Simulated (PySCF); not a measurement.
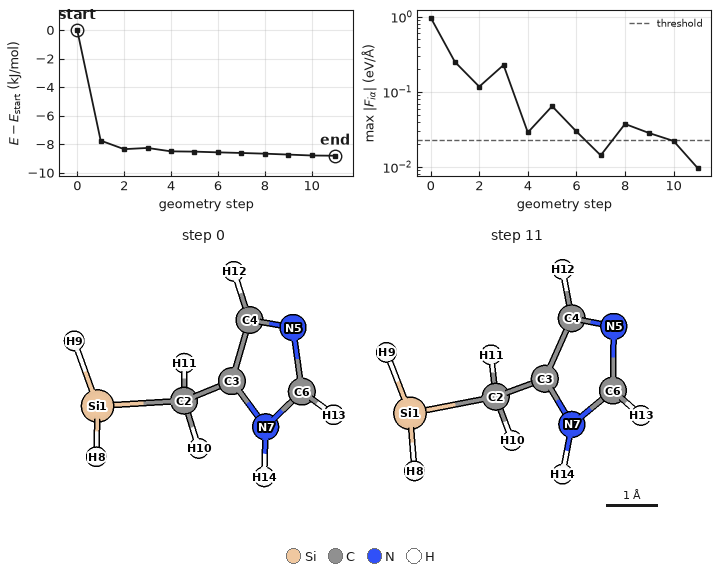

First and last geometry of a relaxation of C$_{4}$H$_{7}$N$_{2}$Si (multiplicity 2), with the history of the run. Style: ball-and-stick. Shown at a tilt.

The start comes from GFN2-xTB.

Theory: PBE0-D3(BJ)/def2-SVP geometry optimisation, gas phase (PySCF). 

> Read the history and describe the run.

It converged. H12 moves most after the best rigid fit: 0.40 Å. Largest moves by element: H 0.40 Å, C 0.22 Å, N 0.18 Å, Si 0.15 Å. Near-neighbour distances that change, for instance: Si1–H9 1.455 → 1.497 Å, Si1–H8 1.461 → 1.502 Å, C4–H12 1.072 → 1.090 Å, C2–H10 1.091 → 1.103 Å. Bond angles that change, for instance: H8–Si1–H9 113.0° → 109.2°, Si1–C2–C3 107.1° → 110.3°, Si1–C2–H11 110.4° → 108.3°. After 11 geometry steps the energy has fallen by 8.80 kJ/mol. Largest force component: 0.98 eV/Å at the start, 0.0096 eV/Å at the end. The forces were under the threshold at step 7 (counted from 0), but the run went on from there. The run took about 4 core-minutes on a shared host.
